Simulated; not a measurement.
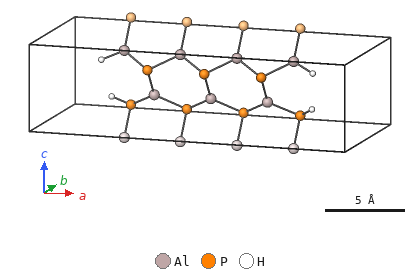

Fig. 1: The input geometry (ball-and-stick view of the cell of the calculation, with the vacuum cut short, seen slightly off an axis; neighbours outside the cell are drawn fainter). An atom can appear more than once, as a periodic image.

## Al7P7H4: single-point calculation

System: Al7P7H4 (18 atoms in the cell).
Method: DFT, PBE, plane waves, PAW, no spin polarisation.

**Output**
```
scf.n_extra_bands = 8 over 30 filled bands (N_el = 60.0): the run solves 38 bands
Engine: dft, aarch64-unknown-linux-gnu
Pseudopotentials: kind: paw
Pseudopotential: Al, paw, valence charge 3, recommended cutoff 420 eV (normal), Al.paw
Pseudopotential: P, paw, valence charge 5, recommended cutoff 420 eV (normal), P.paw
Pseudopotential: H, paw, valence charge 1, recommended cutoff 420 eV (normal), H.paw
Functional definition: PBE
  parameter kappa = 0.804
  parameter beta = 0.06672455060314922
  exchange = pbe_x(kappa = kappa, mu = beta*pi^2/3)
  correlation = pbe_c(beta = beta)
Crystal: 18 atoms, lattice volume = 1245.175 Å³
Basis set: ecut = 420 eV, 24395 PW (Γ), exchange–correlation on 320×128×80 points (8 copies of the dense FFT grid, shifted against one another)
Bands: 38, of which v1, the nominal top of the filled ones, is band 30 counted from 1 (29 counted from 0)
Symmetry: 2 space group operations
Space group: Pm (ITA 6), of the structure as read, at distance tolerance 1.1e-4 Å
k-points: 3 of 5 (time reversal used)
Non-local potential: Al, projectors of the file, l = 0: 2, l = 1: 2, l = 2: 1
Non-local potential: P, projectors of the file, l = 0: 2, l = 1: 2, l = 2: 2
Non-local potential: H, projectors of the file, l = 0: 2, l = 1: 1
PAW form: soft (Blöchl's): semilocal exchange-correlation on the pseudo side does not see the compensation charge
PAW one-centre angular grid: Al, 110 points (default); XC on 64 Gauss nodes
PAW one-centre angular grid: P, 110 points (default); XC on 64 Gauss nodes
PAW one-centre angular grid: H, 110 points (default); XC on 64 Gauss nodes
Initial density: superposition of atomic densities (neutral atoms: chi_scale 0, normalization atom), corrected by the library's trained network
Initial wavefunctions: pseudopotential atomic-orbital guess
Functional: x = pbe(κ = 0.804, μ = 0.2195149727645171), c = pbe(β = 0.06672455060314922)
SCF iter   1: F=—  HF=-9116.699724 eV  |F-HF|=—  |Δ(HF+E_count)|=         —  Δρ=1.52e-3  dr2=5.49e-2  ethr=1.77e-3  ⟨swp⟩=10.7  Hψ=728  notcnv=0
preconditioner: auto → Resta (q_TF=auto, 1.646 Å⁻¹)  ε∞=2.4  [insulator: Δε(μ)=2.616 eV  Ē_g=6.992 eV  σ=0.050 eV  W_gap=1.00  n_scr=94 (ndim 8)  ℏωp=8.2 eV  f_vac=0.583  D(μ)=0.00/eV (n_scr^D=0)  ε∞_Penn≈2.4  vacuum switching on, ρ_ref=3.5e-3 e/Å³]
SCF iter   2: F=—  HF=-9116.694949 eV  |F-HF|=—  |Δ(HF+E_count)|=   4.78e-3  Δρ=6.03e-4  dr2=5.52e-3  ethr=9.15e-5  ⟨swp⟩=2.7  Hψ=230  notcnv=0  defer=6
SCF iter   3: F=—  HF=-9116.698642 eV  |F-HF|=—  |Δ(HF+E_count)|=   3.69e-3  Δρ=2.44e-4  dr2=1.11e-3  ethr=9.20e-6  ⟨swp⟩=2.7  Hψ=208  notcnv=0  defer=6
SCF iter   4: F=—  HF=-9116.699384 eV  |F-HF|=—  |Δ(HF+E_count)|=   7.42e-4  Δρ=9.50e-5  dr2=3.69e-4  ethr=1.85e-6  ⟨swp⟩=2.7  Hψ=217  notcnv=0  defer=6
SCF iter   5: F=—  HF=-9116.699378 eV  |F-HF|=—  |Δ(HF+E_count)|=   6.06e-6  Δρ=2.52e-5  dr2=1.00e-5  ethr=6.16e-7  ⟨swp⟩=2.3  Hψ=175  notcnv=0  defer=6
SCF iter   6: F=—  HF=-9116.699459 eV  |F-HF|=—  |Δ(HF+E_count)|=   8.10e-5  Δρ=7.22e-6  dr2=1.20e-6  ethr=1.67e-8  ⟨swp⟩=2.3  Hψ=215  notcnv=0  defer=6
SCF iter   7: F=—  HF=-9116.699460 eV  |F-HF|=—  |Δ(HF+E_count)|=   1.11e-6  Δρ=2.76e-6  dr2=3.93e-7  ethr=2.01e-9  ⟨swp⟩=2.0  Hψ=183  notcnv=0  defer=6
SCF iter   8: F=-9116.699460 eV  HF=-9116.699460 eV  |F-HF|=1.29e-8  |Δ(HF+E_count)|=   7.09e-8  Δρ=9.07e-7  dr2=1.41e-8  ethr=1.67e-10  ⟨swp⟩=14.7  Hψ=677  notcnv=0
SCF 1 converged in 8 iterations: F = -9116.699460 eV  dr2 = 1.41e-8
  greatest PAW one-centre occupation: 0.798 electrons in one spin orbital (limit 2), on the P atom at site 12 (counted from 0), in its partial waves of l = 0
SCF converged after 8 iterations
Free energy (F): -9116.699460 eV
Harris-Foulkes:  -9116.699460 eV  (|F-HF|=1.29e-8)
Internal energy: -9116.699460 eV  (E = F + TS)
E sigma→0 (E₀):  -9116.699460 eV
Fermi energy:    -2.201795 eV
--- Per-component energies (eV) ---
  E_band       = -423.830928
  E_kinetic    = 688.586080
  E_local      = -6754.508028  (includes V_loc(G=0)·N_el)
  E_nonlocal   = 320.644216
  E_hartree    = 3030.914768
  E_xc         = -733.464029
  E_vxc        = -658.357353  (∫ρ·V_xc dr)
  E_paw        = -7260.154603  (= ΣΔE_a)
  E_vpaw       = -82.018607  (= ΣTr[D̂ρ^β])
  E_aug_tail   = -0.004783  (compensation charges beyond the density's cutoff)
  E_ewald      = 1591.286918
  E_smearing   = -0.000000  (= −TS)
  E_closure    = -0.000000  (closes the sum)
  Σ components = -9116.699460   (vs F -9116.699460, Δ=0.00e0)
--- Forces (eV/Å), atoms counted from 1 ---
  atom   1  Al     0.00567772     0.01531805    -0.01413898
  atom   2  Al    -0.00600693     0.00449106     0.00822737
  atom   3  Al    -0.00000000    -0.00973332     0.00226456
  atom   4  Al     0.00456936    -0.00911509    -0.01015304
  atom   5  Al    -0.00567772     0.01531805    -0.01413898
  atom   6  Al    -0.00456936    -0.00911509    -0.01015304
  atom   7  Al     0.00600693     0.00449106     0.00822737
  atom   8  P      0.01694846     0.00065564     0.01189267
  atom   9  P     -0.00170388     0.00554600     0.00840678
  atom  10  P     -0.00177199    -0.01456759     0.00129508
  atom  11  P      0.00170388     0.00554600     0.00840678
  atom  12  P      0.00000000     0.01330622     0.00340217
  atom  13  P     -0.01694846     0.00065564     0.01189267
  atom  14  P      0.00177199    -0.01456759     0.00129508
  atom  15  H      0.00575168    -0.00565448    -0.00921354
  atom  16  H     -0.00575168    -0.00565448    -0.00921354
  atom  17  H     -0.01430060     0.00157899     0.00085746
  atom  18  H      0.01430060     0.00157899     0.00085746
  max |Σ_I F_I| component: 7.81e-5 eV/Å
--- Stress (GPa, compression-positive) ---
        0.007036       0.000000      -0.000000
        0.000000       0.007611       0.006000
       -0.000000       0.005997      -0.026863
  P = ⅓ Tr σ = -0.0041 GPa (-0.041 kbar)
--- Band table (eV) ---
  k-point 0: bands = ["-13.5184", "-13.3083", "-12.9688", "-12.5627", "-12.2556", "-12.1095", "-12.0635", "-7.6179", "-7.5392", "-7.3102", "-7.1882", "-7.1717", "-6.8015", "-6.2700", "-5.9123", "-5.5804", "-5.3190", "-5.3026", "-4.8965", "-4.8183", "-4.7171", "-4.5052", "-4.4641", "-4.3395", "-4.2523", "-4.2270", "-3.9442", "-3.8352", "-3.7758", "-3.5213", "-0.8823", "-0.8294", "-0.4798", "-0.4435", "-0.2851", "-0.2488", "0.1350", "0.4003"]
  k-point 1: bands = ["-13.4201", "-13.2308", "-12.9210", "-12.5560", "-12.3550", "-12.1771", "-12.1440", "-7.7503", "-7.6993", "-7.3703", "-7.3001", "-7.1443", "-6.7904", "-6.2863", "-6.0453", "-5.7259", "-5.4712", "-5.2850", "-4.8529", "-4.7294", "-4.5851", "-4.4158", "-4.3287", "-4.2536", "-4.0722", "-4.0157", "-3.8473", "-3.7900", "-3.7722", "-3.6339", "-0.6622", "-0.6521", "-0.4123", "-0.3653", "-0.1259", "0.1341", "0.2084", "0.5024"]
  k-point 2: bands = ["-13.1659", "-13.0578", "-12.8542", "-12.6224", "-12.5865", "-12.2817", "-12.2648", "-7.9169", "-7.8941", "-7.5220", "-7.3792", "-6.9474", "-6.9415", "-6.4887", "-6.1258", "-6.1237", "-5.2450", "-5.1581", "-4.8799", "-4.6903", "-4.6899", "-4.4694", "-4.2042", "-4.0138", "-3.9916", "-3.7513", "-3.6955", "-3.6657", "-3.5827", "-3.5613", "-0.1550", "-0.1401", "-0.0898", "0.0248", "0.1071", "0.3806", "0.5431", "0.8185"]
```

This output came from the following input.

**Input file**
```yaml
crystal:
  lattice:
    - [23.6, 0.0, 0.0]
    - [0.0, 9.3, 0.0]
    - [0.0, 0.0, 5.6732980565]
  atoms:
    - { symbol: Al, position: [0.6612910311, 0.5192323222, 0.3336247287] }
    - { symbol: Al, position: [0.7411548414, 0.4768861864, 0.8353363444] }
    - { symbol: Al, position: [0.5, 0.5187661898, 0.3316385611] }
    - { symbol: Al, position: [0.5806635107, 0.4693188035, 0.8320894599] }
    - { symbol: Al, position: [0.3387089689, 0.5192323222, 0.3336247287] }
    - { symbol: Al, position: [0.4193364893, 0.4693188035, 0.8320894599] }
    - { symbol: Al, position: [0.2588451586, 0.4768861864, 0.8353363444] }
    - { symbol: P, position: [0.7411247846, 0.6233491413, 0.1666238566] }
    - { symbol: P, position: [0.5806621375, 0.615117344, 0.1596542841] }
    - { symbol: P, position: [0.6619593281, 0.3746431561, 0.6619955842] }
    - { symbol: P, position: [0.4193378625, 0.615117344, 0.1596542841] }
    - { symbol: P, position: [0.5, 0.3727923457, 0.6592328137] }
    - { symbol: P, position: [0.2588752154, 0.6233491413, 0.1666238566] }
    - { symbol: P, position: [0.3380406719, 0.3746431561, 0.6619955842] }
    - { symbol: H, position: [0.8010485874, 0.4351722449, 0.7261715865] }
    - { symbol: H, position: [0.1989514126, 0.4351722449, 0.7261715865] }
    - { symbol: H, position: [0.7851827516, 0.5405227672, 0.2758786578] }
    - { symbol: H, position: [0.2148172484, 0.5405227672, 0.2758786578] }
basis:
  ecutwfc: 420
kpoints:
  mp_grid: { grid: [1, 1, 5] }
hamiltonian:
  xc: pbe
scf:
  occupations: { method: gaussian, width: 0.05 }
  n_extra_bands: 8
output:
  forces: true
  eigenvalues: true
  stress: true
```

Launch command:
```bash
dft run input.yaml --threads 4 --pin off --max-ram 11264MiB --backend cpu --events-out ev --progress --plain --runs-dir out
```

**Summary**

| quantity | value |
| --- | --- |
| outcome | converged |
| electrons treated | 60 |
| free energy | −9116.6995 eV |
| Fermi energy | −2.202 eV |
| gap on the k-point mesh | 2.64 eV |
| largest force (length of the vector) | 0.022 eV/Å |
| hardware | 4 threads of Arm Neoverse V2, 24 GiB of memory available, shared host |
| wall time | 4.2 s (CPU time 16 s) |
| peak memory | 1.2 GiB |

**Remarks**

Settings chosen away from the usual ones: scf.n_extra_bands set to 8.
